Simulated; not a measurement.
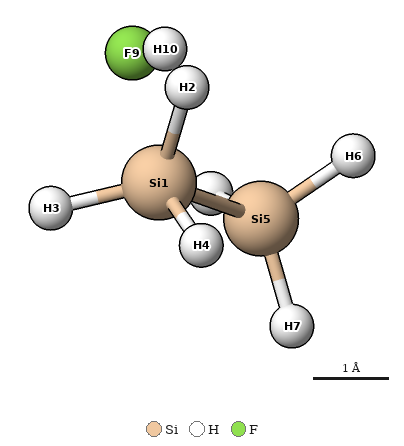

Fig. 1: The starting structure (ball-and-stick view, seen at a tilt; atoms are numbered from 1 in the order of the input).

## Si₂H₇F: molecular dynamics (part 1 of 4)

- system: Si₂H₇F
- method: RKS PBE0-D4/6-31G*

It belongs to a series of runs on one base structure; here: dynamics from the highest image of the converged band. Figures and captions count atoms from 1; the log counts them from 0 in places.

### The input
```yaml
crystal:
  periodic: [false, false, false]
  atoms:
    - { symbol: Si, position_ang: [0.108078, -0.190534, 0.029515] }
    - { symbol: H, position_ang: [0.081051, 0.124578, 1.700988] }
    - { symbol: H, position_ang: [1.345437, 0.306844, -0.61808] }
    - { symbol: H, position_ang: [-0.804684, 1.007732, -0.00352] }
    - { symbol: Si, position_ang: [-1.158938, -1.913134, -0.899649] }
    - { symbol: H, position_ang: [-2.042083, -2.449986, 0.175544] }
    - { symbol: H, position_ang: [-2.021853, -1.409994, -2.006913] }
    - { symbol: H, position_ang: [-0.299831, -3.021755, -1.394779] }
    - { symbol: F, position_ang: [1.095489, -1.558403, 1.002092] }
    - { symbol: H, position_ang: [0.599835, -0.689447, 1.697102] }
basis:
  gaussian: { orbitals: "6-31G*" }
hamiltonian:
  xc: pbe0
  dispersion: d4
md:
  timestep: 0.5
  n_steps: 200
  ensemble: nve
  temperature: 100.0
  initial_velocities: maxwell_boltzmann
  seed: 6588
```

Machine: 1 thread of Arm Neoverse V1, 24 GiB of memory available, shared host.

Run as:
```bash
dft run input.yaml --threads 1 --pin off --max-ram 2048MiB --backend cpu --events-out ev --progress --plain --runs-dir out
```

### Output
```
Engine: dft, aarch64-unknown-linux-gnu
Functional definition: PBE0
  parameter a = 0.25
  parameter kappa = 0.804
  parameter beta = 0.06672455060314922
  exchange = (1 - a)*pbe_x(kappa = kappa, mu = beta*pi^2/3) + a*exact_x
  correlation = pbe_c(beta = beta)
719 factors; integrals over basis functions are off by at most 7.1e-4 eV
mean field evaluation 1: about -18572.3521 eV, gradient 2.6e1 eV
mean field evaluation 2: about -18570.4731 eV, gradient 4.5e1 eV
mean field evaluation 4: about -18573.4935 eV, gradient 6.4e-1 eV
mean field evaluation 8: about -18573.5130 eV, gradient 1.6e-2 eV
mean field -18573.51299853 eV, -682.5640131168 hartree, gradient 3.0e-5 eV, S^2 0.000000; 0 other end points of the search recorded, 0 dependent functions left out
the calculation of the forces begins
reference -18573.51302631 eV, -682.5640141377 hartree; 22, 22 occupied and 45, 45 virtual orbitals, 719 factors
md step     0: t =     0.00 fs  T =   100.0 K  F+E_penalty+E_count = -18573.66163880 eV  E_kin = 0.103408 eV  conserved = -18573.55823080 eV  (24 SCF iters)
these checks for a lower state are left out or cut short: starts, cluster_reference, orbital_swaps, neighbouring_geometries, increment
719 factors; integrals over basis functions are off by at most 7.2e-4 eV
mean field evaluation 16: about -18573.4922 eV, gradient 5.2e-1 eV
mean field -18573.51130568 eV, -682.5639509057 hartree, gradient 2.6e-5 eV, S^2 0.000000; 0 other end points of the search recorded, 0 dependent functions left out
the calculation of the forces begins
reference -18573.51133346 eV, -682.5639519263 hartree; 22, 22 occupied and 45, 45 virtual orbitals, 719 factors
md step     1: t =     0.50 fs  T =    98.4 K  F+E_penalty+E_count = -18573.65996677 eV  E_kin = 0.101755 eV  conserved = -18573.55821145 eV  (22 SCF iters)
[... from here on the SCF iterations and repeated set-up lines of each step are left out, up to the last step ...]
md step     2: t =     1.00 fs  T =    93.8 K  F+E_penalty+E_count = -18573.65511990 eV  E_kin = 0.096957 eV  conserved = -18573.55816256 eV  (22 SCF iters)
md step     3: t =     1.50 fs  T =    86.8 K  F+E_penalty+E_count = -18573.64785884 eV  E_kin = 0.089767 eV  conserved = -18573.55809232 eV  (22 SCF iters)
md step     4: t =     2.00 fs  T =    78.6 K  F+E_penalty+E_count = -18573.63928441 eV  E_kin = 0.081273 eV  conserved = -18573.55801190 eV  (22 SCF iters)
md step     5: t =     2.50 fs  T =    70.3 K  F+E_penalty+E_count = -18573.63066192 eV  E_kin = 0.072728 eV  conserved = -18573.55793360 eV  (22 SCF iters)
md step     6: t =     3.00 fs  T =    63.2 K  F+E_penalty+E_count = -18573.62322593 eV  E_kin = 0.065357 eV  conserved = -18573.55786881 eV  (22 SCF iters)
md step     7: t =     3.50 fs  T =    58.2 K  F+E_penalty+E_count = -18573.61799726 eV  E_kin = 0.060170 eV  conserved = -18573.55782683 eV  (22 SCF iters)
md step     8: t =     4.00 fs  T =    55.9 K  F+E_penalty+E_count = -18573.61563944 eV  E_kin = 0.057827 eV  conserved = -18573.55781256 eV  (22 SCF iters)
md step     9: t =     4.50 fs  T =    56.6 K  F+E_penalty+E_count = -18573.61637977 eV  E_kin = 0.058553 eV  conserved = -18573.55782627 eV  (22 SCF iters)
md step    10: t =     5.00 fs  T =    60.1 K  F+E_penalty+E_count = -18573.62000388 eV  E_kin = 0.062140 eV  conserved = -18573.55786393 eV  (22 SCF iters)
md step    11: t =     5.50 fs  T =    65.8 K  F+E_penalty+E_count = -18573.62592138 eV  E_kin = 0.068004 eV  conserved = -18573.55791768 eV  (23 SCF iters)
md step    12: t =     6.00 fs  T =    72.8 K  F+E_penalty+E_count = -18573.63328958 eV  E_kin = 0.075312 eV  conserved = -18573.55797779 eV  (22 SCF iters)
md step    13: t =     6.50 fs  T =    80.4 K  F+E_penalty+E_count = -18573.64117071 eV  E_kin = 0.083137 eV  conserved = -18573.55803404 eV  (23 SCF iters)
md step    14: t =     7.00 fs  T =    87.6 K  F+E_penalty+E_count = -18573.64869713 eV  E_kin = 0.090620 eV  conserved = -18573.55807743 eV  (22 SCF iters)
md step    15: t =     7.50 fs  T =    93.9 K  F+E_penalty+E_count = -18573.65521801 eV  E_kin = 0.097116 eV  conserved = -18573.55810170 eV  (24 SCF iters)
md step    16: t =     8.00 fs  T =    98.9 K  F+E_penalty+E_count = -18573.66040405 eV  E_kin = 0.102300 eV  conserved = -18573.55810391 eV  (24 SCF iters)
md step    17: t =     8.50 fs  T =   102.7 K  F+E_penalty+E_count = -18573.66429617 eV  E_kin = 0.106210 eV  conserved = -18573.55808615 eV  (24 SCF iters)
md step    18: t =     9.00 fs  T =   105.6 K  F+E_penalty+E_count = -18573.66728613 eV  E_kin = 0.109233 eV  conserved = -18573.55805343 eV  (24 SCF iters)
md step    19: t =     9.50 fs  T =   108.3 K  F+E_penalty+E_count = -18573.67004074 eV  E_kin = 0.112027 eV  conserved = -18573.55801346 eV  (24 SCF iters)
md step    20: t =    10.00 fs  T =   111.6 K  F+E_penalty+E_count = -18573.67338745 eV  E_kin = 0.115414 eV  conserved = -18573.55797338 eV  (24 SCF iters)
md step    21: t =    10.50 fs  T =   116.3 K  F+E_penalty+E_count = -18573.67820268 eV  E_kin = 0.120265 eV  conserved = -18573.55793729 eV  (24 SCF iters)
md step    22: t =    11.00 fs  T =   123.2 K  F+E_penalty+E_count = -18573.68534418 eV  E_kin = 0.127440 eV  conserved = -18573.55790372 eV  (24 SCF iters)
md step    23: t =    11.50 fs  T =   133.2 K  F+E_penalty+E_count = -18573.69565499 eV  E_kin = 0.137788 eV  conserved = -18573.55786737 eV  (24 SCF iters)
md step    24: t =    12.00 fs  T =   147.2 K  F+E_penalty+E_count = -18573.71001289 eV  E_kin = 0.152187 eV  conserved = -18573.55782542 eV  (24 SCF iters)
md step    25: t =    12.50 fs  T =   165.9 K  F+E_penalty+E_count = -18573.72933275 eV  E_kin = 0.171546 eV  conserved = -18573.55778639 eV  (24 SCF iters)
md step    26: t =    13.00 fs  T =   190.1 K  F+E_penalty+E_count = -18573.75439719 eV  E_kin = 0.196622 eV  conserved = -18573.55777504 eV  (24 SCF iters)
md step    27: t =    13.50 fs  T =   220.1 K  F+E_penalty+E_count = -18573.78546273 eV  E_kin = 0.227639 eV  conserved = -18573.55782396 eV  (24 SCF iters)
md step    28: t =    14.00 fs  T =   255.1 K  F+E_penalty+E_count = -18573.82178157 eV  E_kin = 0.263830 eV  conserved = -18573.55795157 eV  (23 SCF iters)
md step    29: t =    14.50 fs  T =   293.2 K  F+E_penalty+E_count = -18573.86136336 eV  E_kin = 0.303223 eV  conserved = -18573.55814006 eV  (24 SCF iters)
md step    30: t =    15.00 fs  T =   331.6 K  F+E_penalty+E_count = -18573.90127947 eV  E_kin = 0.342943 eV  conserved = -18573.55833599 eV  (23 SCF iters)
md step    31: t =    15.50 fs  T =   367.5 K  F+E_penalty+E_count = -18573.93850601 eV  E_kin = 0.380034 eV  conserved = -18573.55847176 eV  (24 SCF iters)
md step    32: t =    16.00 fs  T =   398.9 K  F+E_penalty+E_count = -18573.97096033 eV  E_kin = 0.412461 eV  conserved = -18573.55849885 eV  (24 SCF iters, 3 dispersion substeps)
md step    33: t =    16.50 fs  T =   425.3 K  F+E_penalty+E_count = -18573.99824990 eV  E_kin = 0.439842 eV  conserved = -18573.55840759 eV  (24 SCF iters, 3 dispersion substeps)
md step    34: t =    17.00 fs  T =   448.3 K  F+E_penalty+E_count = -18574.02182983 eV  E_kin = 0.463602 eV  conserved = -18573.55822734 eV  (24 SCF iters, 3 dispersion substeps)
md step    35: t =    17.50 fs  T =   470.5 K  F+E_penalty+E_count = -18574.04455276 eV  E_kin = 0.486539 eV  conserved = -18573.55801378 eV  (24 SCF iters, 3 dispersion substeps)
md step    36: t =    18.00 fs  T =   495.1 K  F+E_penalty+E_count = -18574.06979973 eV  E_kin = 0.511968 eV  conserved = -18573.55783181 eV  (24 SCF iters, 3 dispersion substeps)
md step    37: t =    18.50 fs  T =   524.8 K  F+E_penalty+E_count = -18574.10045312 eV  E_kin = 0.542712 eV  conserved = -18573.55774162 eV  (24 SCF iters, 3 dispersion substeps)
md step    38: t =    19.00 fs  T =   561.0 K  F+E_penalty+E_count = -18574.13795370 eV  E_kin = 0.580170 eV  conserved = -18573.55778378 eV  (24 SCF iters, 3 dispersion substeps)
md step    39: t =    19.50 fs  T =   603.2 K  F+E_penalty+E_count = -18574.18167244 eV  E_kin = 0.623706 eV  conserved = -18573.55796609 eV  (24 SCF iters, 3 dispersion substeps)
md step    40: t =    20.00 fs  T =   648.5 K  F+E_penalty+E_count = -18574.22882080 eV  E_kin = 0.670572 eV  conserved = -18573.55824837 eV  (24 SCF iters, 3 dispersion substeps)
md step    41: t =    20.50 fs  T =   693.0 K  F+E_penalty+E_count = -18574.27511458 eV  E_kin = 0.716579 eV  conserved = -18573.55853605 eV  (24 SCF iters, 3 dispersion substeps)
md step    42: t =    21.00 fs  T =   732.6 K  F+E_penalty+E_count = -18574.31625512 eV  E_kin = 0.757555 eV  conserved = -18573.55870037 eV  (24 SCF iters, 3 dispersion substeps)
md step    43: t =    21.50 fs  T =   765.2 K  F+E_penalty+E_count = -18574.34987279 eV  E_kin = 0.791231 eV  conserved = -18573.55864175 eV  (23 SCF iters, 3 dispersion substeps)
md step    44: t =    22.00 fs  T =   791.6 K  F+E_penalty+E_count = -18574.37694037 eV  E_kin = 0.818558 eV  conserved = -18573.55838191 eV  (24 SCF iters, 3 dispersion substeps)
md step    45: t =    22.50 fs  T =   815.5 K  F+E_penalty+E_count = -18574.40134759 eV  E_kin = 0.843250 eV  conserved = -18573.55809721 eV  (24 SCF iters, 3 dispersion substeps)
md step    46: t =    23.00 fs  T =   840.6 K  F+E_penalty+E_count = -18574.42725411 eV  E_kin = 0.869244 eV  conserved = -18573.55801005 eV  (24 SCF iters, 3 dispersion substeps)
md step    47: t =    23.50 fs  T =   868.1 K  F+E_penalty+E_count = -18574.45588335 eV  E_kin = 0.897690 eV  conserved = -18573.55819329 eV  (24 SCF iters, 3 dispersion substeps)
md step    48: t =    24.00 fs  T =   895.5 K  F+E_penalty+E_count = -18574.48451186 eV  E_kin = 0.926013 eV  conserved = -18573.55849881 eV  (24 SCF iters, 3 dispersion substeps)
md step    49: t =    24.50 fs  T =   918.6 K  F+E_penalty+E_count = -18574.50862907 eV  E_kin = 0.949931 eV  conserved = -18573.55869775 eV  (24 SCF iters, 3 dispersion substeps)
md step    50: t =    25.00 fs  T =   934.8 K  F+E_penalty+E_count = -18574.52531057 eV  E_kin = 0.966646 eV  conserved = -18573.55866472 eV  (23 SCF iters, 3 dispersion substeps)
md step    51: t =    25.50 fs  T =   944.5 K  F+E_penalty+E_count = -18574.53514231 eV  E_kin = 0.976709 eV  conserved = -18573.55843290 eV  (24 SCF iters, 3 dispersion substeps)
md step    52: t =    26.00 fs  T =   951.2 K  F+E_penalty+E_count = -18574.54179113 eV  E_kin = 0.983663 eV  conserved = -18573.55812770 eV  (24 SCF iters, 3 dispersion substeps)
md step    53: t =    26.50 fs  T =   959.5 K  F+E_penalty+E_count = -18574.55010888 eV  E_kin = 0.992229 eV  conserved = -18573.55788026 eV  (24 SCF iters, 3 dispersion substeps)
md step    54: t =    27.00 fs  T =   973.1 K  F+E_penalty+E_count = -18574.56406049 eV  E_kin = 1.006280 eV  conserved = -18573.55778010 eV  (24 SCF iters, 3 dispersion substeps)
md step    55: t =    27.50 fs  T =   993.5 K  F+E_penalty+E_count = -18574.58525998 eV  E_kin = 1.027397 eV  conserved = -18573.55786344 eV  (24 SCF iters, 3 dispersion substeps)
md step    56: t =    28.00 fs  T =  1019.5 K  F+E_penalty+E_count = -18574.61236470 eV  E_kin = 1.054252 eV  conserved = -18573.55811310 eV  (24 SCF iters, 3 dispersion substeps)
md step    57: t =    28.50 fs  T =  1047.2 K  F+E_penalty+E_count = -18574.64136115 eV  E_kin = 1.082905 eV  conserved = -18573.55845617 eV  (24 SCF iters, 3 dispersion substeps)
md step    58: t =    29.00 fs  T =  1071.5 K  F+E_penalty+E_count = -18574.66676417 eV  E_kin = 1.107999 eV  conserved = -18573.55876540 eV  (24 SCF iters, 3 dispersion substeps)
md step    59: t =    29.50 fs  T =  1087.7 K  F+E_penalty+E_count = -18574.68365741 eV  E_kin = 1.124771 eV  conserved = -18573.55888617 eV  (24 SCF iters, 3 dispersion substeps)
md step    60: t =    30.00 fs  T =  1094.1 K  F+E_penalty+E_count = -18574.69007725 eV  E_kin = 1.131362 eV  conserved = -18573.55871557 eV  (24 SCF iters, 3 dispersion substeps)
md step    61: t =    30.50 fs  T =  1092.9 K  F+E_penalty+E_count = -18574.68850508 eV  E_kin = 1.130196 eV  conserved = -18573.55830906 eV  (24 SCF iters, 3 dispersion substeps)
md step    62: t =    31.00 fs  T =  1089.9 K  F+E_penalty+E_count = -18574.68494114 eV  E_kin = 1.127034 eV  conserved = -18573.55790714 eV  (24 SCF iters, 3 dispersion substeps)
md step    63: t =    31.50 fs  T =  1090.4 K  F+E_penalty+E_count = -18574.68531587 eV  E_kin = 1.127536 eV  conserved = -18573.55778000 eV  (23 SCF iters, 3 dispersion substeps)
md step    64: t =    32.00 fs  T =  1096.2 K  F+E_penalty+E_count = -18574.69157320 eV  E_kin = 1.133586 eV  conserved = -18573.55798700 eV  (24 SCF iters, 3 dispersion substeps)
md step    65: t =    32.50 fs  T =  1104.8 K  F+E_penalty+E_count = -18574.70079472 eV  E_kin = 1.142468 eV  conserved = -18573.55832706 eV  (23 SCF iters, 3 dispersion substeps)
md step    66: t =    33.00 fs  T =  1111.7 K  F+E_penalty+E_count = -18574.70808993 eV  E_kin = 1.149556 eV  conserved = -18573.55853437 eV  (23 SCF iters, 3 dispersion substeps)
md step    67: t =    33.50 fs  T =  1114.0 K  F+E_penalty+E_count = -18574.71049552 eV  E_kin = 1.152005 eV  conserved = -18573.55849048 eV  (23 SCF iters, 3 dispersion substeps)
md step    68: t =    34.00 fs  T =  1112.6 K  F+E_penalty+E_count = -18574.70881322 eV  E_kin = 1.150556 eV  conserved = -18573.55825759 eV  (24 SCF iters, 3 dispersion substeps)
md step    69: t =    34.50 fs  T =  1110.9 K  F+E_penalty+E_count = -18574.70676083 eV  E_kin = 1.148780 eV  conserved = -18573.55798124 eV  (24 SCF iters, 3 dispersion substeps)
md step    70: t =    35.00 fs  T =  1113.0 K  F+E_penalty+E_count = -18574.70875880 eV  E_kin = 1.150964 eV  conserved = -18573.55779445 eV  (24 SCF iters, 3 dispersion substeps)
md step    71: t =    35.50 fs  T =  1121.8 K  F+E_penalty+E_count = -18574.71781911 eV  E_kin = 1.160045 eV  conserved = -18573.55777402 eV  (23 SCF iters, 3 dispersion substeps)
md step    72: t =    36.00 fs  T =  1137.6 K  F+E_penalty+E_count = -18574.73427967 eV  E_kin = 1.176344 eV  conserved = -18573.55793519 eV  (25 SCF iters, 3 dispersion substeps)
md step    73: t =    36.50 fs  T =  1157.8 K  F+E_penalty+E_count = -18574.75553305 eV  E_kin = 1.197296 eV  conserved = -18573.55823709 eV  (25 SCF iters, 3 dispersion substeps)
md step    74: t =    37.00 fs  T =  1178.0 K  F+E_penalty+E_count = -18574.77670042 eV  E_kin = 1.218118 eV  conserved = -18573.55858247 eV  (25 SCF iters, 3 dispersion substeps)
md step    75: t =    37.50 fs  T =  1192.7 K  F+E_penalty+E_count = -18574.79221306 eV  E_kin = 1.233384 eV  conserved = -18573.55882952 eV  (25 SCF iters, 3 dispersion substeps)
md step    76: t =    38.00 fs  T =  1198.4 K  F+E_penalty+E_count = -18574.79809744 eV  E_kin = 1.239270 eV  conserved = -18573.55882732 eV  (24 SCF iters, 3 dispersion substeps)
md step    77: t =    38.50 fs  T =  1195.0 K  F+E_penalty+E_count = -18574.79426562 eV  E_kin = 1.235751 eV  conserved = -18573.55851477 eV  (25 SCF iters, 3 dispersion substeps)
md step    78: t =    39.00 fs  T =  1186.9 K  F+E_penalty+E_count = -18574.78534323 eV  E_kin = 1.227323 eV  conserved = -18573.55802050 eV  (24 SCF iters, 3 dispersion substeps)
md step    79: t =    39.50 fs  T =  1180.8 K  F+E_penalty+E_count = -18574.77864594 eV  E_kin = 1.221006 eV  conserved = -18573.55763994 eV  (25 SCF iters, 3 dispersion substeps)
md step    80: t =    40.00 fs  T =  1181.9 K  F+E_penalty+E_count = -18574.77980023 eV  E_kin = 1.222179 eV  conserved = -18573.55762093 eV  (24 SCF iters, 3 dispersion substeps)
md step    81: t =    40.50 fs  T =  1190.6 K  F+E_penalty+E_count = -18574.78914452 eV  E_kin = 1.231204 eV  conserved = -18573.55794046 eV  (25 SCF iters, 3 dispersion substeps)
md step    82: t =    41.00 fs  T =  1202.7 K  F+E_penalty+E_count = -18574.80204161 eV  E_kin = 1.243705 eV  conserved = -18573.55833618 eV  (22 SCF iters, 3 dispersion substeps)
md step    83: t =    41.50 fs  T =  1212.8 K  F+E_penalty+E_count = -18574.81267166 eV  E_kin = 1.254121 eV  conserved = -18573.55855065 eV  (25 SCF iters, 3 dispersion substeps)
md step    84: t =    42.00 fs  T =  1217.9 K  F+E_penalty+E_count = -18574.81786531 eV  E_kin = 1.259357 eV  conserved = -18573.55850794 eV  (25 SCF iters, 3 dispersion substeps)
md step    85: t =    42.50 fs  T =  1218.5 K  F+E_penalty+E_count = -18574.81835156 eV  E_kin = 1.260056 eV  conserved = -18573.55829560 eV  (25 SCF iters, 3 dispersion substeps)
md step    86: t =    43.00 fs  T =  1217.9 K  F+E_penalty+E_count = -18574.81751185 eV  E_kin = 1.259455 eV  conserved = -18573.55805706 eV  (25 SCF iters, 3 dispersion substeps)
md step    87: t =    43.50 fs  T =  1219.7 K  F+E_penalty+E_count = -18574.81917531 eV  E_kin = 1.261266 eV  conserved = -18573.55790903 eV  (25 SCF iters, 3 dispersion substeps)
md step    88: t =    44.00 fs  T =  1226.0 K  F+E_penalty+E_count = -18574.82573953 eV  E_kin = 1.267826 eV  conserved = -18573.55791374 eV  (25 SCF iters, 3 dispersion substeps)
md step    89: t =    44.50 fs  T =  1236.9 K  F+E_penalty+E_count = -18574.83713570 eV  E_kin = 1.279058 eV  conserved = -18573.55807798 eV  (25 SCF iters, 3 dispersion substeps)
md step    90: t =    45.00 fs  T =  1249.8 K  F+E_penalty+E_count = -18574.85071346 eV  E_kin = 1.292360 eV  conserved = -18573.55835382 eV  (25 SCF iters, 3 dispersion substeps)
md step    91: t =    45.50 fs  T =  1260.5 K  F+E_penalty+E_count = -18574.86204346 eV  E_kin = 1.303407 eV  conserved = -18573.55863693 eV  (24 SCF iters, 3 dispersion substeps)
md step    92: t =    46.00 fs  T =  1264.7 K  F+E_penalty+E_count = -18574.86662503 eV  E_kin = 1.307846 eV  conserved = -18573.55877913 eV  (25 SCF iters, 3 dispersion substeps)
md step    93: t =    46.50 fs  T =  1260.6 K  F+E_penalty+E_count = -18574.86220860 eV  E_kin = 1.303559 eV  conserved = -18573.55864993 eV  (25 SCF iters, 3 dispersion substeps)
md step    94: t =    47.00 fs  T =  1249.9 K  F+E_penalty+E_count = -18574.85073180 eV  E_kin = 1.292485 eV  conserved = -18573.55824683 eV  (25 SCF iters, 3 dispersion substeps)
md step    95: t =    47.50 fs  T =  1238.3 K  F+E_penalty+E_count = -18574.83823092 eV  E_kin = 1.280459 eV  conserved = -18573.55777209 eV  (25 SCF iters, 3 dispersion substeps)
md step    96: t =    48.00 fs  T =  1232.2 K  F+E_penalty+E_count = -18574.83174389 eV  E_kin = 1.274207 eV  conserved = -18573.55753683 eV  (25 SCF iters, 3 dispersion substeps)
md step    97: t =    48.50 fs  T =  1235.0 K  F+E_penalty+E_count = -18574.83474592 eV  E_kin = 1.277042 eV  conserved = -18573.55770342 eV  (25 SCF iters, 3 dispersion substeps)
md step    98: t =    49.00 fs  T =  1244.3 K  F+E_penalty+E_count = -18574.84480154 eV  E_kin = 1.286669 eV  conserved = -18573.55813237 eV  (25 SCF iters, 3 dispersion substeps)
md step    99: t =    49.50 fs  T =  1254.3 K  F+E_penalty+E_count = -18574.85556947 eV  E_kin = 1.297048 eV  conserved = -18573.55852197 eV  (25 SCF iters, 3 dispersion substeps)
md step   100: t =    50.00 fs  T =  1259.6 K  F+E_penalty+E_count = -18574.86121857 eV  E_kin = 1.302553 eV  conserved = -18573.55866550 eV  (22 SCF iters, 3 dispersion substeps)
md step   101: t =    50.50 fs  T =  1258.2 K  F+E_penalty+E_count = -18574.85958585 eV  E_kin = 1.301031 eV  conserved = -18573.55855459 eV  (25 SCF iters, 3 dispersion substeps)
md step   102: t =    51.00 fs  T =  1251.5 K  F+E_penalty+E_count = -18574.85242581 eV  E_kin = 1.294117 eV  conserved = -18573.55830913 eV  (25 SCF iters, 3 dispersion substeps)
```

The PBE0-D4/6-31G* dynamics run behind this (10 atoms in its input) took 9.2 min (wall time) on one thread of Arm Neoverse V1. The machine was shared with other jobs. The program was a development build.
